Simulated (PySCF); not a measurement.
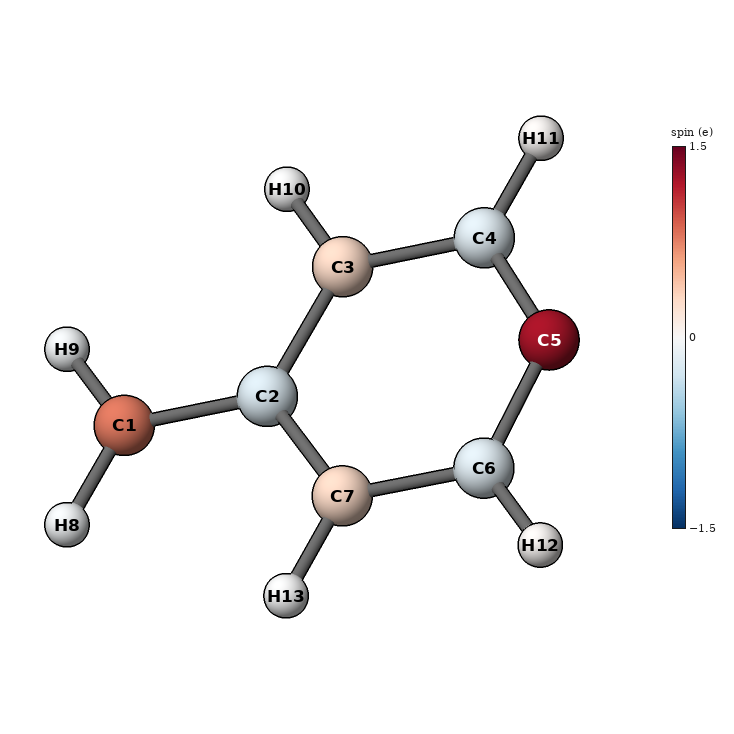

Atoms are coloured by their Mulliken spin populations. The species is neutral and a spin triplet. Computed geometry: PBE0-D3(BJ)/def2-SVP optimisation. No frequency run is at hand to confirm it as a minimum. Properties computed with UKS B3LYP, IGLO-III on C, pcH-1 on H, non-relativistic (PySCF 2.14.0).

**Which atom carries the largest spin population?**

C5 (1.22 e).

**Which atom has the lowest spin population?**

C2 (−0.21 e); a negative value comes from spin polarisation.

Give the Mulliken spin populations atom by atom.

```csv
atom,value (e)
C1,0.78
C2,−0.21
C3,0.29
C4,−0.17
C5,1.22
C6,−0.17
C7,0.29
H8,−0.04
H9,−0.04
H10,0.00
H11,0.02
H12,0.02
H13,0.00
```

Mulliken values depend strongly on the basis set. The spin state was imposed, and no run here compares it with a lower spin, which may lie lower.

Timing: the PySCF run behind this (13 atoms in its input) took 55 s on one thread of Intel Xeon 6975P-C, with a peak memory of 1.2 GiB. The host was shared, so the time is rough.
